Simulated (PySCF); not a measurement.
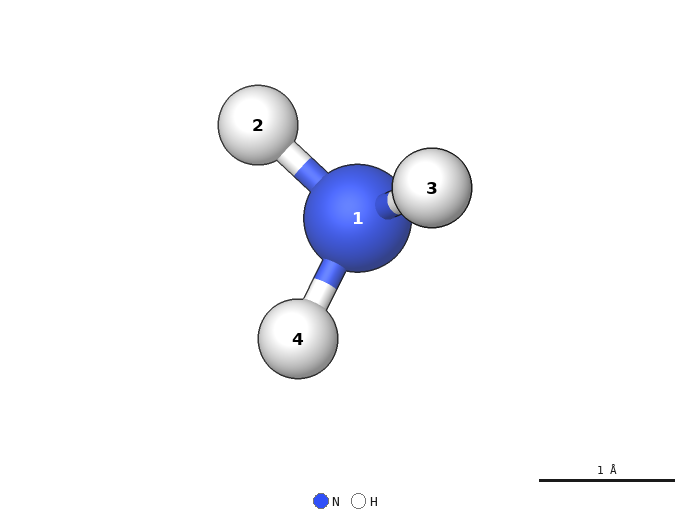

Orthographic view with a scale bar. The computed structure is the end point of a PBE0-D4/def2-TZVP optimisation. No frequency run is at hand to confirm it as a minimum.

Give an XYZ file in the frame of the picture: x to the right, y up, z towards the viewer, origin at the mean of the atomic positions.

```xyz
4
NH3
N    0.16  -0.01  -0.23
H   -0.58   0.68  -0.29
H    0.71   0.22   0.59
H   -0.28  -0.90  -0.06
```

The PBE0-D4/def2-TZVP relaxation behind this (4 atoms in its input) took 2.2 s (wall time) on 4 threads of Arm Neoverse V2. The host was shared with other jobs.
